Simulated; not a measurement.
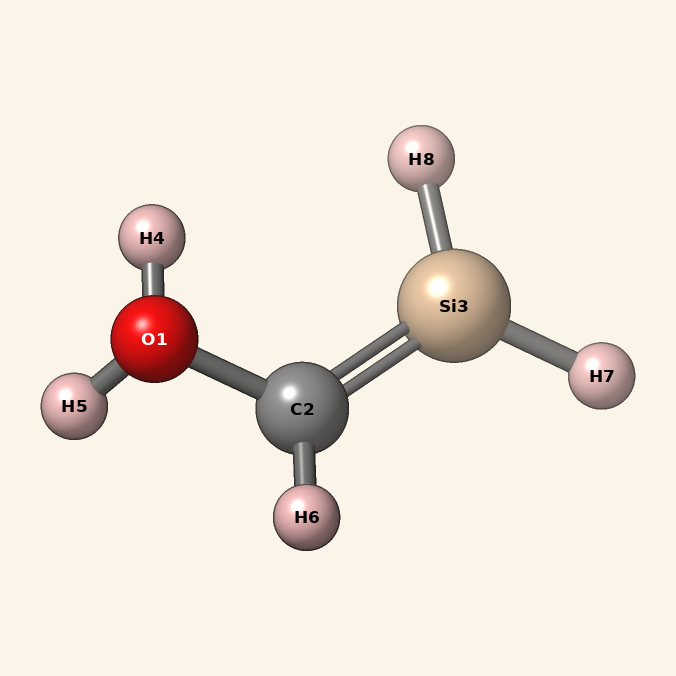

(Drawn from a calculation with the program.)

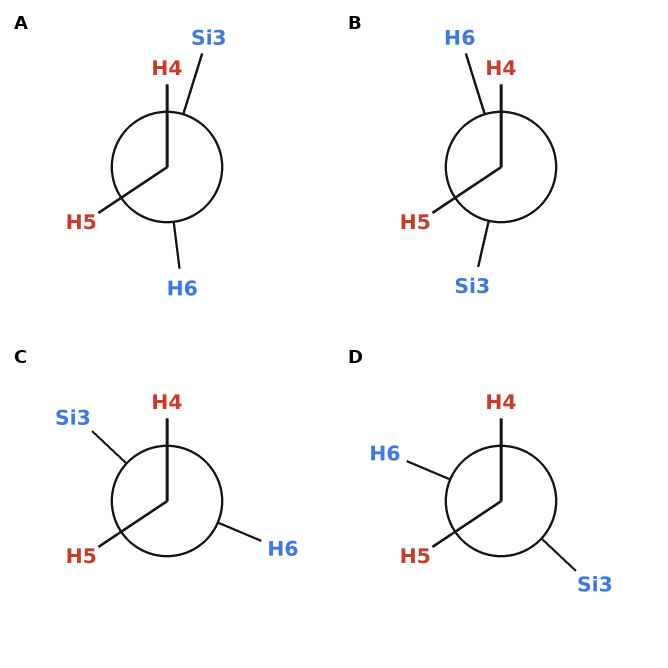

Distant atoms are faded towards the background colour. Bonds that would overlap in a projection are set slightly apart. State: charge +1, singlet. Geometry: atoms displaced at random (about 0.03 Å) from a stationary point of GFN2-xTB.

> Which Newman projection shows the view along O1–C2, with O1 in front?

A. The torsion angle H4–O1–C2–Si3 is 13°, synperiplanar (eclipsed).

Time and hardware: the CCSD(T)/def2-TZVPP run behind this (8 atoms in its input) needed 74 s on 4 threads (processor not recorded). The program was a development build.
